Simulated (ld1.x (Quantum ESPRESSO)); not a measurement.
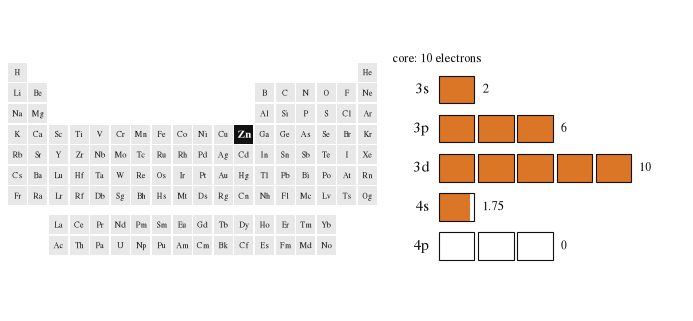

Left, the place of zinc in the periodic table; right, the valence shells of the reference configuration: a box for each of the 2l + 1 orbitals, shaded by the share of the shell that is filled, with the electron count at the right.

# Pseudopotential generation for Zn (part 1 of 2)

System: zinc (Zn, Z = 30), core [Ne], reference valence 3s2 3p6 3d10 4s1.75 4p0 (an ion of charge +0.25), valence charge 20.
Method: ultrasoft potential, PBEsol, scalar-relativistic, made with ld1.x (Quantum ESPRESSO) 7.5.

**Input file**
```
 &input
   title='Zn', zed=30., rel=1, dft='PBESOL', iswitch=3,
   config='[Ar] 3d10 4s1.75 4p0',
   nld=3, rlderiv=1.60, eminld=-12.0, emaxld=5.0, deld=0.04
 /
 &inputp
   pseudotype=3, tm=.true., lloc=-2, rcloc=0.90,
   nlcc=.true., new_core_ps=.true., rcore=0.55,
   which_augfun='PSQ', rmatch_augfun=0.80,
   file_pseudopw='Zn.UPF', file_wfcaegen='ae.wfc', file_wfcncgen='nc.wfc', file_beta='beta', file_chi='chi', file_wfcusgen='us.wfc'
 /
6
3S  1  0   2.00   0.00  0.90  1.00  0.0
4S  2  0   1.75   0.00  0.90  1.00  0.0
3P  2  1   6.00   0.00  1.20  1.45  0.0
4P  3  1   0.00   0.00  1.20  1.45  0.0
3D  3  2  10.00   0.00  1.00  1.20  0.0
3D  3  2   0.00   1.35  1.00  1.20  0.0
 &test
   configts(1)='3s2 3p6 3d10 4s1.75 4p0'
 /
```

**Input of the test run**
```
 &input
   title='Zn', zed=30., rel=1, dft='PBESOL', iswitch=2,
   config='[Ar] 3d10 4s1.75 4p0'
 /
 &test
   file_pseudo='Zn.UPF', nconf=8,
   configts(1)='3s2 3p6 3d10 4s1.75 4p0',
   configts(2)='3s2 3p6 3d10 4s2 4p0',
   configts(3)='3s2 3p6 3d10 4s1 4p0',
   configts(4)='3s2 3p6 3d10 4s0 4p0',
   configts(5)='3s2 3p6 3d10 4s0 4p2',
   configts(6)='3s2 3p6 3d10 4s1.5 4p0',
   configts(7)='3s2 3p6 3d10 4s1 4p1',
   configts(8)='3s2 3p5 3d10 4s2 4p0'
 /
```

Hardware: 1 CPU thread, shared host.

Command:
```bash
ld1.x < Zn.in > Zn.out
```

**Output**
```
     Program LD1 v.7.5
     --------------------------- All-electron run ----------------------------

     Zn
     scalar relativistic calculation

     atomic number is 30.00
     dft =PBESOL   lsd =0 sic =0 latt =0  beta=0.20 tr2=1.0E-14
     Exchange-correlation= PBESOL
                           (   1   4  10   8   0   0   0)
     mesh =1201 r(mesh) =  99.36527 a.u. xmin = -7.00 dx = 0.01250
     1 Ry =  13.60569312 eV, c = 137.03599908

     n l     nl                  e(Ry)          e(Ha)          e(eV)
     1 0     1S 1( 2.00)      -699.6703      -349.8352     -9519.4995
     2 0     2S 1( 2.00)       -85.2213       -42.6106     -1159.4948
     2 1     2P 1( 6.00)       -73.9165       -36.9583     -1005.6853
     3 0     3S 1( 2.00)        -9.6412        -4.8206      -131.1757
     3 1     3P 1( 6.00)        -6.2850        -3.1425       -85.5121
     3 2     3D 1(10.00)        -0.9124        -0.4562       -12.4145
     4 0     4S 1( 1.75)        -0.5797        -0.2899        -7.8875
     4 1     4P 1( 0.00)        -0.1895        -0.0948        -2.5788

     final scf error:  5.7E-15 reached in  42 iterations

     Etot =   -3589.075951 Ry,   -1794.537975 Ha,  -48831.865982 eV

     Ekin =    3645.851137 Ry,    1822.925568 Ha,   49604.331737 eV
     Encl =   -8647.106513 Ry,   -4323.553257 Ha, -117649.877624 eV
     Eh   =    1552.216304 Ry,     776.108152 Ha,   21118.978687 eV
     Exc  =    -140.036878 Ry,     -70.018439 Ha,   -1905.298782 eV

     normalization and overlap integrals

     s(1S/1S) =  1.000000  <r> =   0.0503  <r2> =    0.0034  r(max) =   0.0329
     s(2S/2S) =  1.000000  <r> =   0.2264  <r2> =    0.0604  r(max) =   0.1894
     s(2P/2P) =  1.000000  <r> =   0.1984  <r2> =    0.0483  r(max) =   0.1513
     s(3S/3S) =  1.000000  <r> =   0.6816  <r2> =    0.5372  r(max) =   0.5908
     s(3P/3P) =  1.000000  <r> =   0.7138  <r2> =    0.6025  r(max) =   0.5908
     s(3D/3D) =  1.000000  <r> =   0.9085  <r2> =    1.1196  r(max) =   0.5620
     s(4S/4S) =  1.000000  <r> =   2.5681  <r2> =    7.6975  r(max) =   2.0623
     s(4P/4P) =  1.000000  <r> =   3.8003  <r2> =   17.3987  r(max) =   2.8542

     ------------------------ End of All-electron run ------------------------

     --------------------- Generating US pseudopotential ---------------------

      Generating local potential from pseudized AE potential:
      Matching radius rcloc =   0.9000
      Enforcing V''(0)=0 (lloc=-2)

      Local pseudo, rcloc= 0.904 Estimated cut-off energy=    38.79 Ry

      Computing core charge for nlcc:

       r > 0.56 : true rho core
      Core charge pseudized with two Bessel functions
      Integrated core pseudo-charge :   1.52
      Wfc-us  3S rcutus= 0.999  Estimated cut-off energy=    52.60 Ry
      Wfc-us  4S rcutus= 0.999  Estimated cut-off energy=   102.16 Ry
      Wfc-us  3P rcutus= 1.453  Estimated cut-off energy=    41.15 Ry
      Wfc-us  4P rcutus= 1.453  Estimated cut-off energy=    78.11 Ry
      Wfc-us  3D rcutus= 1.190  Estimated cut-off energy=    81.84 Ry
      Wfc-us  3D rcutus= 1.190  Estimated cut-off energy=   122.08 Ry

     Q pseudized with Bessel functions
     Expected ecutrho=     622.5249 due to l1=  2   l2=  2

     ------------------- End of pseudopotential generation -------------------

     --------------------------- All-electron run ----------------------------

     Zn
     scalar relativistic calculation

     atomic number is 30.00
     dft =PBESOL   lsd =0 sic =0 latt =0  beta=0.20 tr2=1.0E-14
     Exchange-correlation= PBESOL
                           (   1   4  10   8   0   0   0)
     mesh =1201 r(mesh) =  99.36527 a.u. xmin = -7.00 dx = 0.01250
     1 Ry =  13.60569312 eV, c = 137.03599908

     n l     nl                  e(Ry)          e(Ha)          e(eV)
     1 0     1S 1( 2.00)      -699.6703      -349.8352     -9519.4995
     2 0     2S 1( 2.00)       -85.2213       -42.6106     -1159.4948
     2 1     2P 1( 6.00)       -73.9165       -36.9583     -1005.6853
     3 0     3S 1( 2.00)        -9.6412        -4.8206      -131.1757
     3 1     3P 1( 6.00)        -6.2850        -3.1425       -85.5121
     3 2     3D 1(10.00)        -0.9124        -0.4562       -12.4145
     4 0     4S 1( 1.75)        -0.5797        -0.2899        -7.8875
     4 1     4P 1( 0.00)        -0.1895        -0.0948        -2.5788

     final scf error:  5.7E-15 reached in  42 iterations

     Etot =   -3589.075951 Ry,   -1794.537975 Ha,  -48831.865982 eV

     Ekin =    3645.851137 Ry,    1822.925568 Ha,   49604.331737 eV
     Encl =   -8647.106513 Ry,   -4323.553257 Ha, -117649.877624 eV
     Eh   =    1552.216304 Ry,     776.108152 Ha,   21118.978687 eV
     Exc  =    -140.036878 Ry,     -70.018439 Ha,   -1905.298782 eV

     normalization and overlap integrals

     s(1S/1S) =  1.000000  <r> =   0.0503  <r2> =    0.0034  r(max) =   0.0329
     s(2S/2S) =  1.000000  <r> =   0.2264  <r2> =    0.0604  r(max) =   0.1894
     s(2P/2P) =  1.000000  <r> =   0.1984  <r2> =    0.0483  r(max) =   0.1513
     s(3S/3S) =  1.000000  <r> =   0.6816  <r2> =    0.5372  r(max) =   0.5908
     s(3P/3P) =  1.000000  <r> =   0.7138  <r2> =    0.6025  r(max) =   0.5908
     s(3D/3D) =  1.000000  <r> =   0.9085  <r2> =    1.1196  r(max) =   0.5620
     s(4S/4S) =  1.000000  <r> =   2.5681  <r2> =    7.6975  r(max) =   2.0623
     s(4P/4P) =  1.000000  <r> =   3.8003  <r2> =   17.3987  r(max) =   2.8542

     ------------------------ End of All-electron run ------------------------

     Computing logarithmic derivative in   1.59611
     Computing logarithmic derivative in   1.59611
     Computing the partial wave expansion
     R is outside the sphere for l=    0 j= 0.00
     R is outside the sphere for l=    0 j= 0.00
     R is outside the sphere for l=    1 j= 0.00
     R is outside the sphere for l=    1 j= 0.00
     R is outside the sphere for l=    2 j= 0.00
     R is outside the sphere for l=    2 j= 0.00

     ---------------------- Testing the pseudopotential ----------------------

     Zn
     scalar relativistic calculation

     atomic number is 30.00   valence charge is 20.00
     dft =PBESOL   lsd =0 sic =0 latt =0  beta=0.20 tr2=1.0E-14
     mesh =1201 r(mesh) =  99.36527 xmin = -7.00 dx = 0.01250

     n l     nl             e AE (Ry)        e PS (Ry)    De AE-PS (Ry)
     1 0     3S   1( 2.00)       -9.64123       -9.64117       -0.00007
     2 1     3P   1( 6.00)       -6.28502       -6.28497       -0.00005
     3 2     3D   1(10.00)       -0.91245       -0.91240       -0.00004
     2 0     4S   1( 1.75)       -0.57972       -0.57970       -0.00002
     3 1     4P   1( 0.00)       -0.18954       -0.18953       -0.00001

     eps = 9.3E-15  iter =  7

     Etot =   -3589.075951 Ry,   -1794.537975 Ha,  -48831.865982 eV
     Etotps =  -456.846547 Ry,    -228.423274 Ha,   -6215.713927 eV

     Ekin =     101.583031 Ry,      50.791515 Ha,    1382.107545 eV
     Encl =    -971.296275 Ry,    -485.648137 Ha,  -13215.159045 eV
     Ehrt =     397.467218 Ry,     198.733609 Ha,    5407.816995 eV
     Ecxc =     -47.309012 Ry,     -23.654506 Ha,    -643.671901 eV
     (Ecc =      -4.087989 Ry,      -2.043994 Ha,     -55.619921 eV)
     Epseu=      62.708491 Ry,      31.354245 Ha,     853.192479 eV

     ---------------------- End of pseudopotential test ----------------------
```

**Output of the test run (extracts)**
```
     ---------------------- Testing the pseudopotential ----------------------

     Zn
     scalar relativistic calculation

     atomic number is 30.00   valence charge is 20.00
     dft =PBESOL   lsd =0 sic =0 latt =0  beta=0.20 tr2=1.0E-14
     mesh =1201 r(mesh) =  99.36527 xmin = -7.00 dx = 0.01250

     n l     nl             e AE (Ry)        e PS (Ry)    De AE-PS (Ry)
     1 0     3S   1( 2.00)       -9.64123       -9.64117       -0.00007
     2 1     3P   1( 6.00)       -6.28502       -6.28497       -0.00005
     3 2     3D   1(10.00)       -0.91245       -0.91240       -0.00004
     2 0     4S   1( 1.75)       -0.57972       -0.57970       -0.00002
     3 1     4P   1( 0.00)       -0.18954       -0.18953       -0.00001

     eps = 3.1E-15  iter =  6

     Etot =   -3589.075951 Ry,   -1794.537975 Ha,  -48831.865982 eV
     Etotps =  -456.846546 Ry,    -228.423273 Ha,   -6215.713906 eV

     Ekin =     101.583033 Ry,      50.791516 Ha,    1382.107567 eV
     Encl =    -971.296274 Ry,    -485.648137 Ha,  -13215.159040 eV
     Ehrt =     397.467218 Ry,     198.733609 Ha,    5407.816990 eV
     Ecxc =     -47.309012 Ry,     -23.654506 Ha,    -643.671900 eV
     (Ecc =      -4.087989 Ry,      -2.043994 Ha,     -55.619921 eV)
     Epseu=      62.708490 Ry,      31.354245 Ha,     853.192477 eV

     ---------------------- End of pseudopotential test ----------------------

     ---------------------- Testing the pseudopotential ----------------------

     Zn
     scalar relativistic calculation

     atomic number is 30.00   valence charge is 20.00
     dft =PBESOL   lsd =0 sic =0 latt =0  beta=0.20 tr2=1.0E-14
     mesh =1201 r(mesh) =  99.36527 xmin = -7.00 dx = 0.01250

     n l     nl             e AE (Ry)        e PS (Ry)    De AE-PS (Ry)
     1 0     3S   1( 2.00)       -9.47565       -9.47564       -0.00001
     2 1     3P   1( 6.00)       -6.11918       -6.11918       -0.00000
     3 2     3D   1(10.00)       -0.74737       -0.74732       -0.00005
     2 0     4S   1( 2.00)       -0.44082       -0.44080       -0.00002
     3 1     4P   1( 0.00)       -0.07904       -0.07905        0.00001

     eps = 3.8E-15  iter =  9

     Etot =   -3589.203378 Ry,   -1794.601689 Ha,  -48833.599715 eV
     Etotps =  -456.973980 Ry,    -228.486990 Ha,   -6217.447734 eV
     dEtot_ae =      -0.127427 Ry
     dEtot_ps =      -0.127434 Ry,   Delta E=       0.000007 Ry

     Ekin =     101.731365 Ry,      50.865683 Ha,    1384.125740 eV
     Encl =    -974.575333 Ry,    -487.287667 Ha,  -13259.772908 eV
     Ehrt =     400.735990 Ry,     200.367995 Ha,    5452.290906 eV
     Ecxc =     -47.405895 Ry,     -23.702948 Ha,    -644.990062 eV
     (Ecc =      -4.087989 Ry,      -2.043994 Ha,     -55.619921 eV)
     Epseu=      62.539893 Ry,      31.269946 Ha,     850.898590 eV

     ---------------------- End of pseudopotential test ----------------------

     ---------------------- Testing the pseudopotential ----------------------

     Zn
     scalar relativistic calculation

     atomic number is 30.00   valence charge is 20.00
     dft =PBESOL   lsd =0 sic =0 latt =0  beta=0.20 tr2=1.0E-14
     mesh =1201 r(mesh) =  99.36527 xmin = -7.00 dx = 0.01250

     n l     nl             e AE (Ry)        e PS (Ry)    De AE-PS (Ry)
     1 0     3S   1( 2.00)      -10.18654      -10.18627       -0.00026
     2 1     3P   1( 6.00)       -6.83114       -6.83089       -0.00025
     3 2     3D   1(10.00)       -1.45468       -1.45467       -0.00001
     2 0     4S   1( 1.00)       -1.02785       -1.02781       -0.00004
     3 1     4P   1( 0.00)       -0.56657       -0.56652       -0.00006

     eps = 4.5E-15  iter =  9

     Etot =   -3588.475779 Ry,   -1794.237890 Ha,  -48823.700231 eV
     Etotps =  -456.246336 Ry,    -228.123168 Ha,   -6207.547633 eV
     dEtot_ae =       0.600172 Ry
     dEtot_ps =       0.600210 Ry,   Delta E=      -0.000038 Ry

     Ekin =     100.907271 Ry,      50.453636 Ha,    1372.913369 eV
     Encl =    -960.510130 Ry,    -480.255065 Ha,  -13068.406072 eV
     Ehrt =     386.963191 Ry,     193.481596 Ha,    5264.902429 eV
     Ecxc =     -47.002186 Ry,     -23.501093 Ha,    -639.497323 eV
     (Ecc =      -4.087989 Ry,      -2.043994 Ha,     -55.619921 eV)
     Epseu=      63.395518 Ry,      31.697759 Ha,     862.539963 eV

     ---------------------- End of pseudopotential test ----------------------

     ---------------------- Testing the pseudopotential ----------------------

     Zn
     scalar relativistic calculation

     atomic number is 30.00   valence charge is 20.00
     dft =PBESOL   lsd =0 sic =0 latt =0  beta=0.20 tr2=1.0E-14
     mesh =1201 r(mesh) =  99.36527 xmin = -7.00 dx = 0.01250

     n l     nl             e AE (Ry)        e PS (Ry)    De AE-PS (Ry)
     1 0     3S   1( 2.00)      -11.00698      -11.00640       -0.00057
     2 1     3P   1( 6.00)       -7.65251       -7.65192       -0.00058
     3 2     3D   1(10.00)       -2.26633       -2.26643        0.00010
     2 0     4S   1( 0.00)       -1.67795       -1.67792       -0.00003
     3 1     4P   1( 0.00)       -1.13417       -1.13440        0.00023

     eps = 9.7E-15  iter = 10

     Etot =   -3587.127202 Ry,   -1793.563601 Ha,  -48805.351898 eV
     Etotps =  -454.897671 Ry,    -227.448836 Ha,   -6189.198116 eV
     dEtot_ae =       1.948749 Ry
     dEtot_ps =       1.948875 Ry,   Delta E=      -0.000125 Ry

     Ekin =      99.421959 Ry,      49.710979 Ha,    1352.704657 eV
     Encl =    -944.302261 Ry,    -472.151130 Ha,  -12847.886778 eV
     Ehrt =     371.822648 Ry,     185.911324 Ha,    5058.904844 eV
     Ecxc =     -46.589670 Ry,     -23.294835 Ha,    -633.884748 eV
     (Ecc =      -4.087989 Ry,      -2.043994 Ha,     -55.619921 eV)
     Epseu=      64.749653 Ry,      32.374827 Ha,     880.963910 eV

     ---------------------- End of pseudopotential test ----------------------
```

(Continued in part 2.) Outcome of the run: generated, but the overlap operator is not positive, so unusable.

Time and hardware: the calculation behind this needed 1.8 s of wall time on one thread (processor not recorded).
